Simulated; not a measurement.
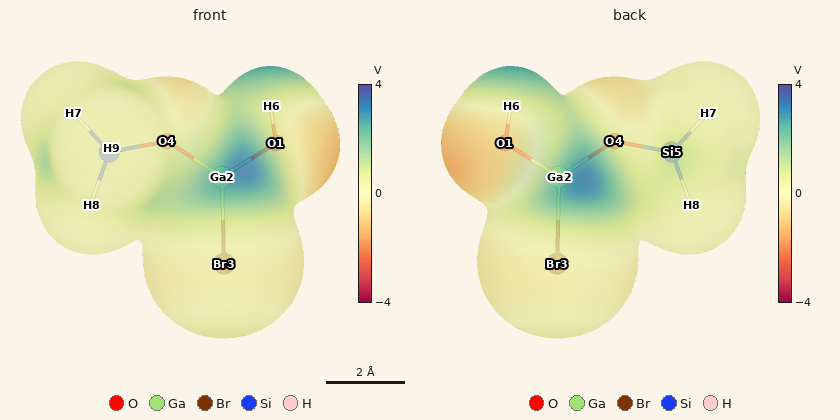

*BrGaH$_{4}$O$_{2}$Si (SMILES [OH][Ga]([Br])[O][SiH3]). The electrostatic potential painted on the density surface at 0.002 e/bohr³, seen from the front and from behind; the colour scale runs from red (negative) to blue (positive).*

Geometry: PBE0-D4/def2-TZVP.

Theory: RKS PBE0-D4/def2-TZVPP.

```yaml
atoms:
  - { symbol: O, position_ang: [2.5521, 1.4654, 0.3548] }
  - { symbol: Ga, position_ang: [1.4238, 0.1092, 0.2753] }
  - { symbol: Br, position_ang: [2.1500, -1.9925, 0.6561] }
  - { symbol: O, position_ang: [-0.2687, 0.4371, -0.1069] }
  - { symbol: Si, position_ang: [-1.6676, -0.3960, -0.2930] }
  - { symbol: H, position_ang: [2.1240, 2.3070, 0.1745] }
  - { symbol: H, position_ang: [-2.4883, 0.2916, -1.3222] }
  - { symbol: H, position_ang: [-1.4065, -1.7947, -0.7285] }
  - { symbol: H, position_ang: [-2.4187, -0.4271, 0.9900] }
```

Where is the surface potential most negative and most positive?

The most negative region (about −1.4 V, or −32 kcal/mol for a unit charge) lies over O1, the most positive (about +3.2 V, or +74 kcal/mol for a unit charge) over Ga2. Br3 shows a σ-hole: about +0.4 V, or +9 kcal/mol for a unit charge at the tip opposite its bond, against about −0.2 V on its flanks. O1 is a likely acceptor of a hydrogen bond.

The PBE0-D4/def2-TZVPP single point behind this (9 atoms in its input) took 8.5 s (wall time) on 2 threads of AMD EPYC 7R13. Launch command: `dft run in.yaml --threads 2 --pin off --events-out ev --progress --plain --max-ram 20480MiB --backend cpu`. The host was shared with other jobs. The program was a development build.
